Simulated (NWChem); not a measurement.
## GeH3F: excited-state calculation (part 1 of 2)

GeH3F, SMILES [H][Ge]([H])([H])[F], computed with TDDFT (BPW91)/6-31G**/LANL2DZ, RKS, core potentials LANL2DZ (NWChem 7.3.0).

The geometry comes from this level: GFN2-xTB.

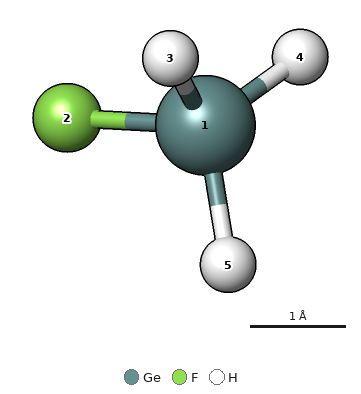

The structure as given in the input (ball-and-stick view, seen at a tilt; atoms are numbered from 1 in the order of the input). Sticks mark near contacts.

**The input**
```
start mymol
title "FGeH3"
memory stack 880 mb heap 220 mb global 1100 mb

geometry units bohr noautosym nocenter noautoz
  Ge    -0.00238105     0.00136060    -0.26407033
  F      0.01938859    -0.03441191     3.01396199
  H      2.73740057     0.02218538    -0.93467744
  H     -1.38293937     2.38245331    -0.87970531
  H     -1.37146873    -2.37158739    -0.93550892
end

basis spherical bse
  * library 6-31G** except Ge
  Ge library LANL2DZ
end

ecp bse
  Ge library LANL2DZ
end

dft
  xc becke88 perdew91
  grid medium
  convergence energy 1e-06
  direct
  iterations 200
  mulliken
  noprint "final vectors analysis"
end

tddft
  rpa
  nroots 8
  notriplet
end

task tddft
```

Command:
```bash
nwchem mymol.nw > mymol.out
```

**Output**
```
Northwest Computational Chemistry Package (NWChem) 7.3.0
             --------------------------------------------------------

           Job information
           ---------------

    nwchem branch   = 7.3.0
    use scalapack   = T
    input           = mymol.nw
    prefix          = mymol.
    data base       = ./mymol.db
    status          = startup
    nproc           =        1

           Memory information
           ------------------

    heap     =     28835840 doubles =      220.0 Mbytes
    stack    =    115343357 doubles =      880.0 Mbytes
    global   =    144179200 doubles =     1100.0 Mbytes (distinct from heap & stack)
    total    =    288358397 doubles =     2200.0 Mbytes
    verify   = yes
    hardfail = no

           Directory information
           ---------------------

  0 permanent = .
  0 scratch   = .

                                NWChem Input Module
                                -------------------

                                       FGeH3
                                       -----

                             Geometry "geometry" -> ""
                             -------------------------

 Output coordinates in a.u. (scale by  1.000000000 to convert to a.u.)

  No.       Tag          Charge          X              Y              Z
 ---- ---------------- ---------- -------------- -------------- --------------
    1 Ge                  32.0000    -0.00238105     0.00136060    -0.26407033
    2 F                    9.0000     0.01938859    -0.03441191     3.01396199
    3 H                    1.0000     2.73740057     0.02218538    -0.93467744
    4 H                    1.0000    -1.38293937     2.38245331    -0.87970531
    5 H                    1.0000    -1.37146873    -2.37158739    -0.93550892

      Atomic Mass
      -----------

      Ge                73.921900
      F                 18.998400
      H                  1.007825

 Effective nuclear repulsion energy (a.u.)     128.1491180749

            Nuclear Dipole moment (a.u.)
            ----------------------------
        X                 Y               Z
 ---------------- ---------------- ----------------
     0.0812961800    -0.2331166900    15.9255156800

            XYZ format geometry
            -------------------
     5
 geometry
 Ge                   -0.00126000     0.00072000    -0.13974001
 F                     0.01026000    -0.01821000     1.59492011
 H                     1.44857010     0.01174000    -0.49461004
 H                    -0.73182005     1.26074009    -0.46552004
 H                    -0.72575005    -1.25499009    -0.49505004

 ==============================================================================
                                internuclear distances
 ------------------------------------------------------------------------------
       center one      |      center two      | atomic units |       a.u.
 ------------------------------------------------------------------------------
    2 F                |   1 Ge               |     3.27830  |     3.27830
    3 H                |   1 Ge               |     2.82074  |     2.82074
    4 H                |   1 Ge               |     2.82038  |     2.82038
    5 H                |   1 Ge               |     2.82066  |     2.82066
 ------------------------------------------------------------------------------
                         number of included internuclear distances:          4
 ==============================================================================

 ==============================================================================
                                 internuclear angles
 ------------------------------------------------------------------------------
        center 1       |       center 2       |       center 3       |  degrees
 ------------------------------------------------------------------------------
    2 F                |   1 Ge               |   3 H                |   103.38
    2 F                |   1 Ge               |   4 H                |   103.34
    2 F                |   1 Ge               |   5 H                |   103.42
    3 H                |   1 Ge               |   4 H                |   114.67
    3 H                |   1 Ge               |   5 H                |   114.90
    4 H                |   1 Ge               |   5 H                |   114.88
 ------------------------------------------------------------------------------
                            number of included internuclear angles:          6
 ==============================================================================

 Summary of "ao basis" -> "" (spherical)
 ------------------------------------------------------------------------------
       Tag                 Description            Shells   Functions and Types
 ---------------- ------------------------------  ------  ---------------------
 Ge                         LANL2DZ                  4        8   2s2p
 *                          6-31G**                all atoms except Ge

                 ECP       "ecp basis" -> "" (cartesian)
                -----
  [basis functions not shown]

                                 NWChem DFT Module
                                 -----------------

                                       FGeH3

                      Basis "ao basis" -> "ao basis" (spherical)
                      -----
  [basis functions not shown]

 Summary of "ao basis" -> "ao basis" (spherical)
 ------------------------------------------------------------------------------
       Tag                 Description            Shells   Functions and Types
 ---------------- ------------------------------  ------  ---------------------
 Ge                         LANL2DZ                  4        8   2s2p
 F                          6-31G**                  6       14   3s2p1d
 H                          6-31G**                  3        5   2s1p

 Summary of "ao basis" -> "ao basis" (spherical)
 ------------------------------------------------------------------------------
       Tag                 Description            Shells   Functions and Types
 ---------------- ------------------------------  ------  ---------------------
 Ge                         LANL2DZ                  4        8   2s2p
 F                          6-31G**                  6       14   3s2p1d
 H                          6-31G**                  3        5   2s1p

  Caching 1-el integrals

            General Information
            -------------------
          SCF calculation type: DFT
          Wavefunction type:  closed shell.
          No. of atoms     :     5
          No. of electrons :    16
           Alpha electrons :     8
            Beta electrons :     8
          Charge           :     0
          Spin multiplicity:     1
          Use of symmetry is: off; symmetry adaption is: off
          Maximum number of iterations: 200
          This is a Direct SCF calculation.
          AO basis - number of functions:    37
                     number of shells:    19
          Convergence on energy requested:  1.00D-06
          Convergence on density requested:  1.00D-05
          Convergence on gradient requested:  5.00D-04

              XC Information
              --------------
                    Becke 1988 Exchange Functional  1.000
                Perdew 1991 Correlation Functional  1.000 non-local
            Perdew 1991 LDA Correlation Functional  1.000 local

             Grid Information
             ----------------
          Grid used for XC integration:  medium
          Radial quadrature: Mura-Knowles
          Angular quadrature: Lebedev.
          Tag              B.-S. Rad. Rad. Pts. Rad. Cut. Ang. Pts.
          ---              ---------- --------- --------- ---------
          Ge                  1.25      112           7.0       590
          F                   0.50       49           7.0       434
          H                   0.35       45           8.0       434
          Grid pruning is: on
          Number of quadrature shells:   296
          Spatial weights used:  Erf1

          Convergence Information
          -----------------------
          Convergence aids based upon iterative change in
          total energy or number of iterations.
          Levelshifting, if invoked, occurs when the
          HOMO/LUMO gap drops below (HL_TOL):  1.00D-02
          DIIS, if invoked, will attempt to extrapolate
          using up to (NFOCK): 10 stored Fock matrices.

                    Damping( 0%)  Levelshifting(0.5)       DIIS
                  --------------- ------------------- ---------------
          dE  on:    start            ASAP                start
          dE off:    2 iters        200 iters           200 iters

      Screening Tolerance Information
      -------------------------------
          Density screening/tol_rho:  1.00D-10
          AO Gaussian exp screening on grid/accAOfunc:  14
          CD Gaussian exp screening on grid/accCDfunc:  20
          XC Gaussian exp screening on grid/accXCfunc:  20
          Schwarz screening/accCoul:  1.00D-08

      Superposition of Atomic Density Guess
      -------------------------------------

 Sum of atomic energies:        -104.99321141

      Non-variational initial energy
      ------------------------------

 Total energy =    -104.296351
 1-e energy   =    -188.244139
 2-e energy   =      62.448769
 HOMO         =      -0.419416
 LUMO         =       0.036010

   Time after variat. SCF:      0.1

     ---------------------------------------------
      Total Density - Mulliken Population Analysis
     ---------------------------------------------

    Atom       Charge   Shell Charges
 -----------   ------   -------------------------------------------------------
    1 Ge   4     2.88   0.30  1.00  1.14  0.44
    2 F    9     9.75   2.00  0.95  3.50  1.01  2.28  0.00
    3 H    1     1.12   0.48  0.63  0.01
    4 H    1     1.12   0.48  0.63  0.01
    5 H    1     1.12   0.48  0.63  0.01
   Time prior to 1st pass:      0.1

 Grid_pts file          = ./mymol.gridpts.0
 Record size in doubles =  12289        No. of grid_pts per rec  =   3070
 Max. records in memory =     64        Max. recs in file   = *********

           Memory utilization after 1st SCF pass:
           Heap Space remaining (MW):        0.00                  54
          Stack Space remaining (MW):      115.34           115342988

   convergence    iter        energy       DeltaE   RMS-Dens  Diis-err    time
 ---------------- ----- ----------------- --------- --------- ---------  ------
 d= 0,ls=0.0,diis     1   -105.3557926527 -1.27D+02  5.02D-02  4.58D-01     0.5
 d= 0,ls=0.0,diis     2   -105.1357098664  2.20D-01  3.39D-02  3.00D+00     0.7
 d= 0,ls=0.0,diis     3   -105.4123512667 -2.77D-01  2.24D-03  4.76D-03     1.0
 d= 0,ls=0.0,diis     4   -105.4129675702 -6.16D-04  6.56D-04  5.14D-04     1.3
 d= 0,ls=0.0,diis     5   -105.4130546459 -8.71D-05  9.84D-05  7.38D-06     1.6
  Resetting Diis
 d= 0,ls=0.0,diis     6   -105.4130562359 -1.59D-06  1.23D-05  2.77D-07     1.9
 d= 0,ls=0.0,diis     7   -105.4130562684 -3.25D-08  1.55D-06  8.07D-10     2.2

         Total DFT energy =     -105.413056268450
      One electron energy =     -189.971410389905
           Coulomb energy =       75.783316312824
    Exchange-Corr. energy =      -12.723981723025
 Nuclear repulsion energy =       21.499019531656

 Numeric. integr. density =       16.000000348682

     Total iterative time =      2.1s

     ---------------------------------------------
      Total Density - Mulliken Population Analysis
     ---------------------------------------------

    Atom       Charge   Shell Charges
 -----------   ------   -------------------------------------------------------
    1 Ge   4     3.17   0.31  1.04  1.48  0.35
    2 F    9     9.50   2.00  0.92  3.29  1.06  2.22  0.01
    3 H    1     1.11   0.52  0.58  0.01
    4 H    1     1.11   0.52  0.58  0.01
    5 H    1     1.11   0.52  0.58  0.01

     -------------------------------------------
      Total Density - Lowdin Population Analysis
     -------------------------------------------
```

The NWChem run behind this (5 atoms in its input) needed 17 s (wall time) on one thread of Intel Xeon Platinum 8259CL (Skylake/Cascade Lake). The host was shared, so the time is rough.
